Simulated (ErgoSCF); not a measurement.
**SO (sulfur oxide) at UB3LYP/STO-2G**

What is the vertical electron affinity of SO (sulfur oxide) at UB3LYP/STO-2G? 

The calculation is run with ErgoSCF 3.8.

7 further runs of the same task are left out: 1 that didn't finish, 6 set aside as unsound or not needed.

### 1 Starting point

SO: 2 atoms, total charge 0, spin state triplet. As SMILES, `O=S`. Geometry: the measured bond length.

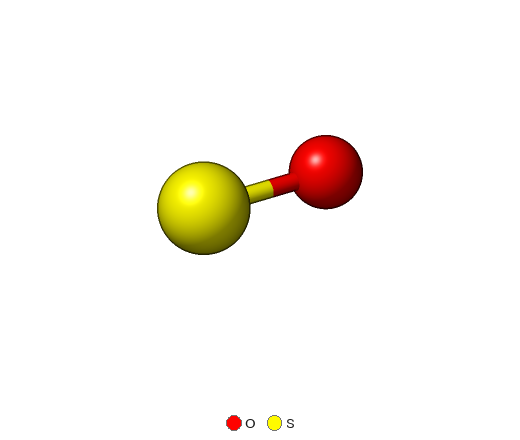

Viewed from a chosen angle; oxygen red, sulfur yellow.

### 2 A single-point energy at UB3LYP/STO-2G

input.ego reads:

```
# OS
set_nthreads(1)
molecule_inline Angstrom
O        0.000000       0.000000       0.000000
S        0.000000       0.000000       1.481087
EOF
scf.convergence_threshold = 1e-06
scf.use_diagonalization = 1
scf.max_number_of_iterations = 100
tmpdir = "."
basis = "STO-2G"
spin_polarization = 2
scf.output_mulliken_pop = 1
run "B3LYP-G"
```

Launch:

```console
ergo < input.ego
```

Log:

```text
[...]
INDF Weighted mixed functional:
[...]
INSC Energy   1 =       -444.25645468539
[...]
INDE E_LUMO =          0.02826625080
[...]
INSC Energy  25 =       -454.85492889201  ( diff     -0.000000000043599 )
[...]
RESC CONVERGED after  25 iterations.
RESC FINAL ENERGY:       -454.85492889201
RESC FINAL <S2> =          2.00110137847
[...]
INSC SCF: dipole_moment_x [atomic units] =      -0.00000000
INSC SCF: dipole_moment_y [atomic units] =       0.00000000
INSC SCF: dipole_moment_z [atomic units] =      -0.24699155
[...]
```

Run time: 1.4 s. Hardware: 1 thread of Arm Neoverse V1, shared host; peak memory 0.26 GiB.

### 3 The doublet anion at the same level

ergo.in reads:

```
set_nthreads(1)
scf.use_diagonalization = 1
basis = "STO-2G"
spin_polarization = 1
scf.output_mulliken_pop = 1
scf.convergence_threshold = 1e-06
scf.max_number_of_iterations = 100
charge = -1
tmpdir = "."
molecule_inline Angstrom
O  0.000000 0.000000 0.000000
S  0.000000 0.000000 1.481087
EOF
run "B3LYP-G"
```

Launch:

```console
ergo ergo.in
```

Log:

```text
[...]
INDF Weighted mixed functional:
[...]
INSC Energy   1 =       -455.08821843357
[...]
INDE E_LUMO =          0.47774623696
[...]
INSC Energy  13 =       -454.65855600924  ( diff     -0.000000000067871 )
[...]
RESC CONVERGED after  13 iterations.
RESC FINAL ENERGY:       -454.65855600924
RESC FINAL <S2> =          0.75042337789
[...]
INSC SCF: dipole_moment_x [atomic units] =       0.00000000
INSC SCF: dipole_moment_y [atomic units] =       0.00000000
INSC SCF: dipole_moment_z [atomic units] =      -2.15335642
[...]
```

It took 0.88 s on 1 thread of Arm Neoverse V1, shared host; peak memory 0.26 GiB.

### 4 Summary of results

At UB3LYP/STO-2G:

| quantity | value |
| --- | --- |
| triplet SO: total energy | -454.85493 Eh |
| triplet SO: dipole moment | 0.63 D |
| triplet SO: ⟨S²⟩ | 2.001 |
| doublet anion: total energy | -454.65856 Eh |
| doublet anion: ⟨S²⟩ | 0.750 |
| vertical electron affinity (to the doublet anion) | -5.344 eV |

The anion lies 5.34 eV (516 kJ/mol) above the neutral: the electron isn't bound at this level, and such a value depends on the basis. Without diffuse functions anions come out too high. In a minimal basis such a difference can be off by several eV, whatever the method.
